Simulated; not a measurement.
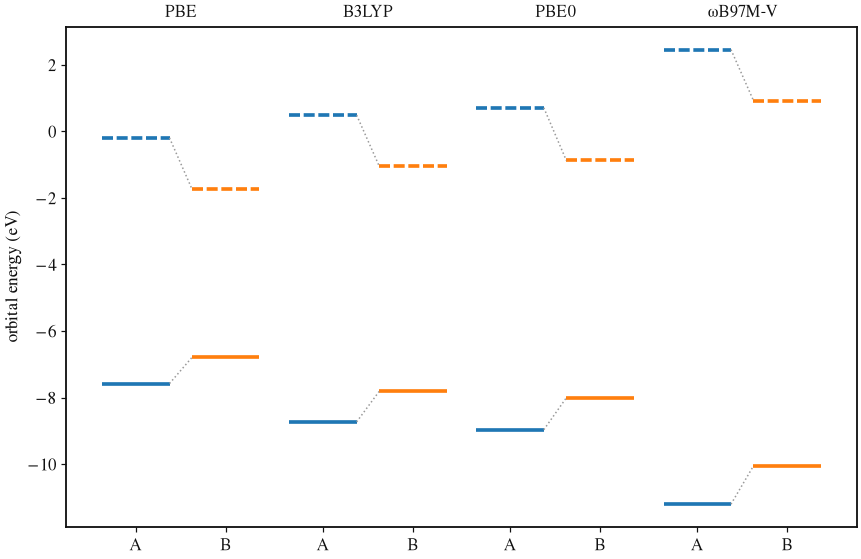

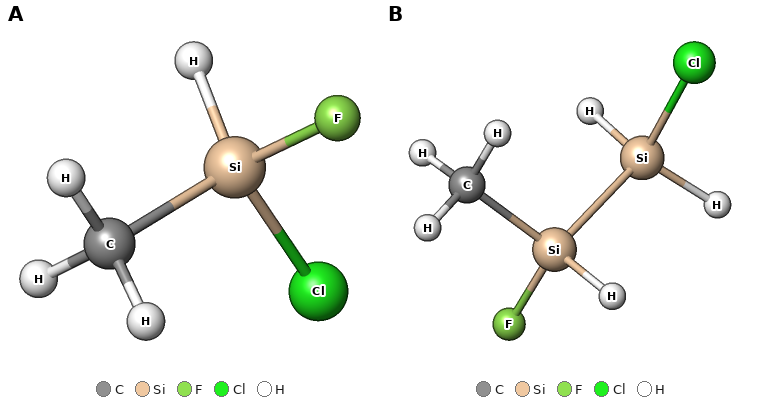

One change: A, CH₄ClFSi (SMILES C[Si@@H](F)Cl), becomes B, CH₆ClFSi₂ (SMILES C[Si@@H](F)[SiH2]Cl). Cl on Si is replaced by SiH₂Cl (bound through Si). HOMO (solid) and LUMO (dashed) computed in def2-TZVPP at PBE0-D4/def2-TZVP geometries, both minima by their frequencies, gas phase. Empty levels above zero depend strongly on the basis.

### What does the change do to HOMO and LUMO?

PBE: the HOMO rises by 0.79 eV, the LUMO falls by 1.54 eV, and the separation goes from 7.38 to 5.06 eV. B3LYP: the HOMO rises by 0.92 eV, the LUMO falls by 1.53 eV, and the separation goes from 9.22 to 6.78 eV. PBE0: the HOMO rises by 0.96 eV, the LUMO falls by 1.58 eV, and the separation goes from 9.67 to 7.14 eV. ωB97M-V: the HOMO rises by 1.15 eV, the LUMO falls by 1.53 eV, and the separation goes from 13.66 to 10.98 eV.

### Do the functionals agree on the effect?

They agree on the direction for both levels; the HOMO shift lies between 0.79 and 1.15 eV and the LUMO shift between −1.58 and −1.53 eV, while the separations themselves differ by up to 6.3 eV between functionals.

Note: one conformer of each flexible molecule.
